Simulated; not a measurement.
SiPNH$_{2}$IF: several calculations on one system

**1. Relaxation**

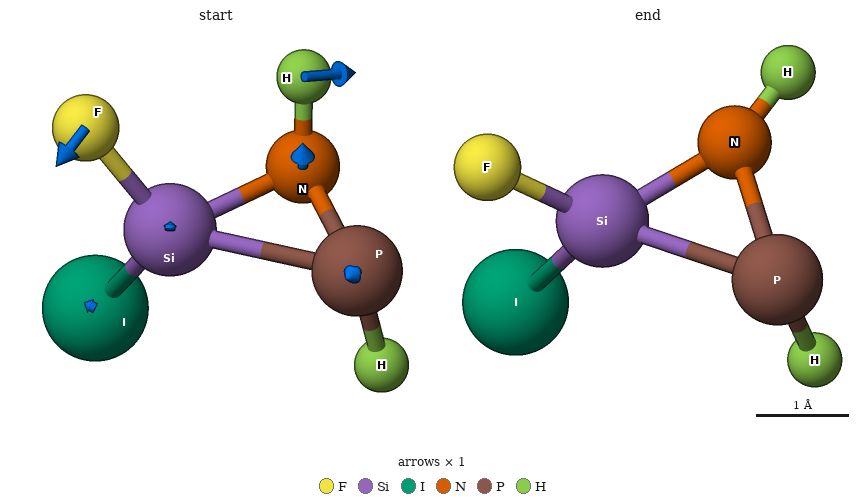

The structure of SiPNH2IF before (left) and after (right) a relaxation, at one scale. The blue arrows give the displacements, at their true length.

Style: ball-and-stick. Shown at a tilt.

The run was meant to prepare an end point of a later path (hydrogen shift) calculation, from a guessed geometry; whether the relaxed structure still is that end point isn't judged here.

Theory: RKS B3LYP-D4/def2-SVP. Set-up: no spin polarisation; force threshold 0.02 eV/Å; at most 50 steps.

Summarise the run.

Answer. The energy falls by 29.6 kcal/mol in 14 geometry steps. Largest force component: 6.8 eV/Å at the start, 0.008 eV/Å at the end. The atom that moves furthest after the best rigid fit is an H atom (0.73 Å). By element the largest moves are H 0.73 Å, F 0.55 Å, N 0.35 Å, P 0.24 Å, I 0.14 Å, Si 0.10 Å. Among the contacts that change: N–P 1.613 → 1.820 Å, H–P 1.390 → 1.448 Å, N–Si 1.623 → 1.671 Å, I–Si 2.400 → 2.442 Å. Bond angles that change, for instance: Si–N–H 110.3° → 151.6°, P–N–H 116.0° → 129.4°, I–Si–N 107.7° → 121.0°.

**2. Relaxation**

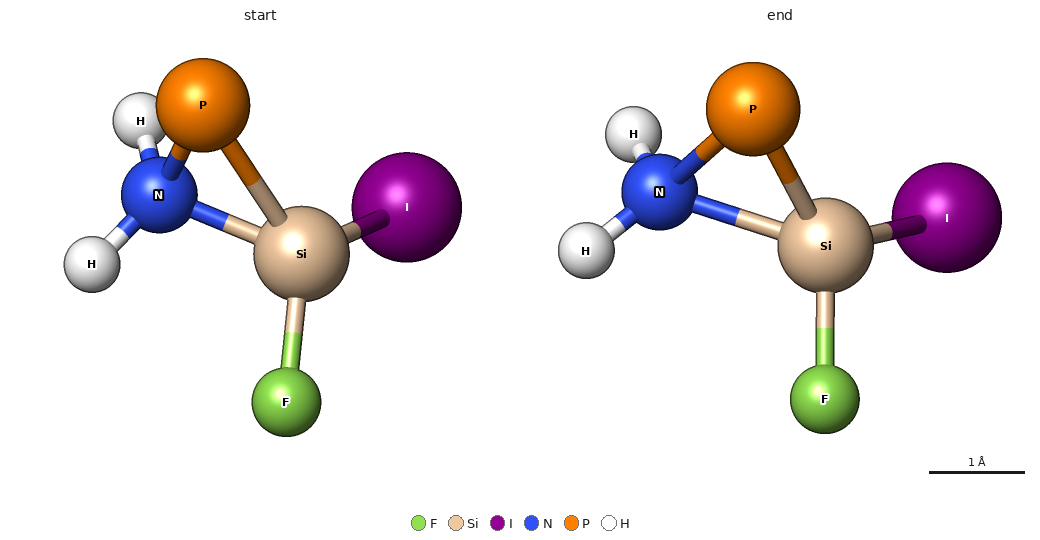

The structure of SiPNH₂IF before (left) and after (right) a relaxation, at one scale.

Style: ball-and-stick. Shown from a free direction.

The run was meant to prepare an end point of a later path (hydrogen shift) calculation, from a guessed geometry; whether the relaxed structure still is that end point isn't judged here.

All numbers below come from RKS B3LYP-D4/def2-SVP. Set-up: no spin polarisation; force threshold 0.02 eV/Å; at most 50 steps.

**What changed between the two?**

The energy falls by 3.005 eV in 7 accepted moves (8 points after the start). Largest force component: 11 eV/Å at the start, 0.019 eV/Å at the end. The line search rejected the trial step at point 5 of the run, counted from 0. The P atom moves most after the best rigid fit: 0.40 Å. Largest moves by element: P 0.40 Å, H 0.36 Å, I 0.24 Å, F 0.23 Å, N 0.21 Å, Si 0.11 Å. Near-neighbour distances that change, for instance: N–P 1.613 → 2.003 Å, N–Si 1.623 → 1.844 Å, P–Si 2.199 → 2.099 Å, I–Si 2.400 → 2.466 Å. Among the angles between lasting bonds that change: P–N–H 95.3° → 116.4°, Si–N–P 85.6° → 66.0°, N–Si–P 47.0° → 60.7°. Cost: 18 s on 2 threads of Intel(R) Xeon(R) 6975P-C (Granite Rapids), with other jobs on the host, peak memory 0.25 GiB.

**3. Path**

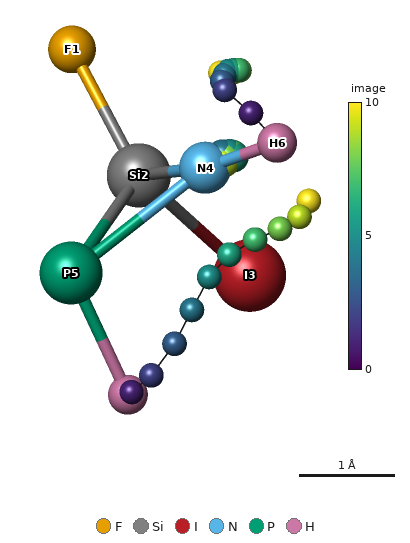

A nudged-elastic-band calculation for SiPNH2IF. Images are numbered from 0 (start) to 10 (end). The start is drawn whole; smaller spheres mark the moving atoms (N, H) in the later images, joined by lines and coloured by the number of the image. A ball-and-stick model, seen from a free direction.

Method: RKS B3LYP-D4/def2-SVP. Settings: 9 movable images; climbing image; force threshold 0.03 eV/Å; iteration limit 60; starting path through a guess of the saddle point.

What moves, how far, and at what cost in energy?

Answer. A hydrogen atom shifts from one atom to another. Breaking: H–P (1.45 → 2.62 Å). Forming: H–N (2.52 → 1.02 Å). The energy climbs by 192.9 kJ/mol to image 5 and then falls by 168.4 kJ/mol, so the end point sits at +24.5 kJ/mol. The band converged in 13 iterations. The largest component of the band force went from 11 to 0.028 eV/Å. The climbing image converged on the top of the path. Its vibrational analysis gives one imaginary mode (1590i cm⁻¹), as a transition state must have.

The run took 4.1 min on 2 threads of Intel(R) Xeon(R) 6975P-C (Granite Rapids), with other jobs on the host, peak memory 0.26 GiB.
